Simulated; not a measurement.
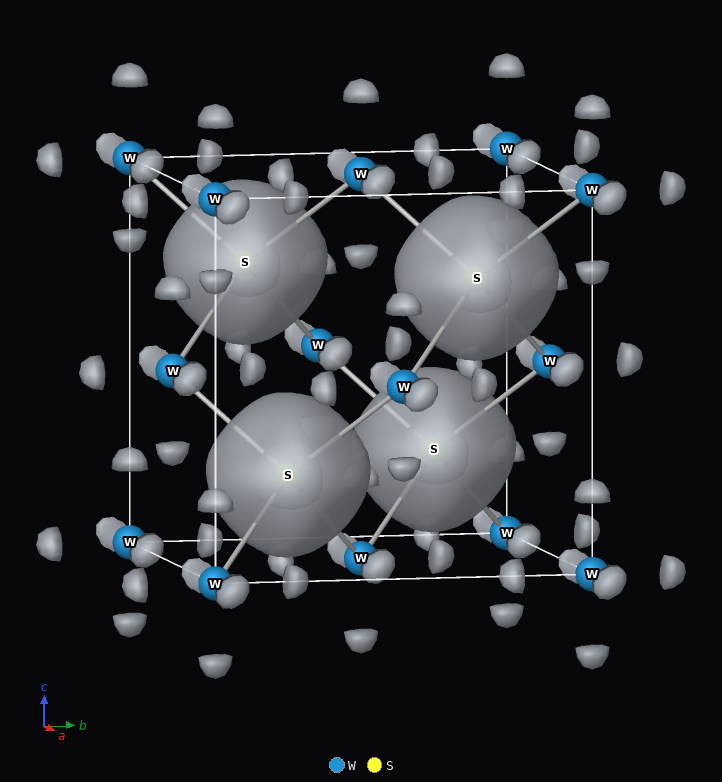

*WS. Isosurface of the electron localisation function at 0.65 (grey), seen slightly off an axis. Core shells and regions of very low density are left out. Sticks mark near contacts.*

Space group F-43m; started from the zinc blende prototype, which need not be the ambient phase; computed pressure about −2 GPa in this cell; Hubbard U of 6.2 eV on W d only.

The calculation used an electronic-structure code, DFT r2SCAN+U, scalar-relativistic, plane waves, PAW.

In a PAW calculation such maps are meaningful between the atoms, not at the nuclei.

Identify the bonds, lone pairs and shells in this picture.

The ELF exceeds this value in four regions wrapped around S (the valence shell of each) and 24 pockets between the atoms, centred on no nucleus (multi-centre or interstitial), counted in one cell of 8 atoms. Regions shared between cells count once.

Values along some short contacts:
W–S (2.53 Å): the ELF peaks at about 0.90 in the valence shell of S, 0.8 Å from its nucleus, and is about 0.35 at the midpoint.

The r2SCAN+U single point behind this (2 atoms in its input) needed 17 s (wall time) on one thread of Intel Xeon Platinum 8375C (Ice Lake), with a peak memory of 0.61 GiB. The host was shared, and the program was a development build.
